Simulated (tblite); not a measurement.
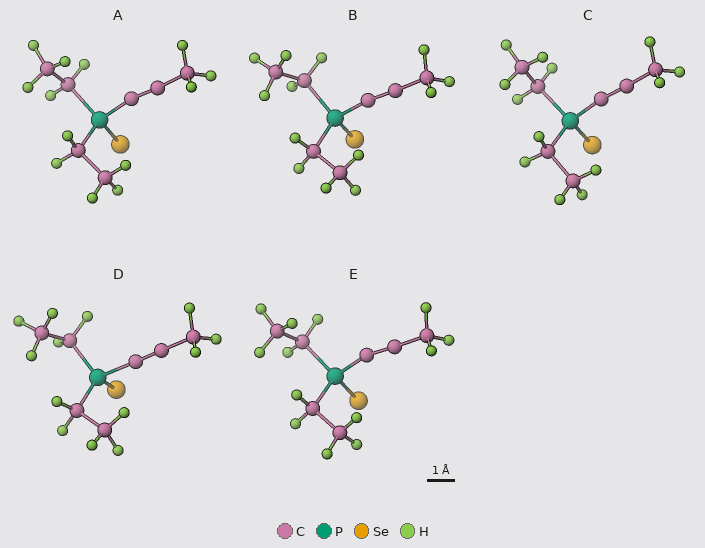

5 geometries from one relaxation of C$_{7}$H$_{13}$PSe, in shuffled order. A ball-and-stick model, seen at a tilt.

The calculation used GFN2-xTB geometry optimisation, gas phase (tblite). 

Q: Order the frames from highest to lowest energy.

A: D, B, E, A, C. They are steps 0, 18, 33, 67, 127, at +24.5 kcal/mol, +4.60 kcal/mol, +1.42 kcal/mol, +0.45 kcal/mol relative to the last. The largest move after the best rigid fit is that of an H atom, 0.97 Å. Largest moves by element: H 0.97 Å, Se 0.60 Å, C 0.48 Å, P 0.14 Å. Near-neighbour distances that change, for instance: P–Se 2.028 → 2.095 Å, C–P 1.785 → 1.846 Å, C–C 1.494 → 1.441 Å, C–H 1.138 → 1.095 Å. Bond angles that change, for instance: Se–P–C 100.5° → 112.7°, C–P–Se 103.4° → 113.9°, C–C–P 178.7° → 168.7°. Groups turn about C–C by about 40°, C–P by about 35°, C–P by about 35°. Over 127 geometry steps the energy falls by 24.5 kcal/mol. Cost: 1 s on 1 thread of Arm Neoverse V2, on a shared host.
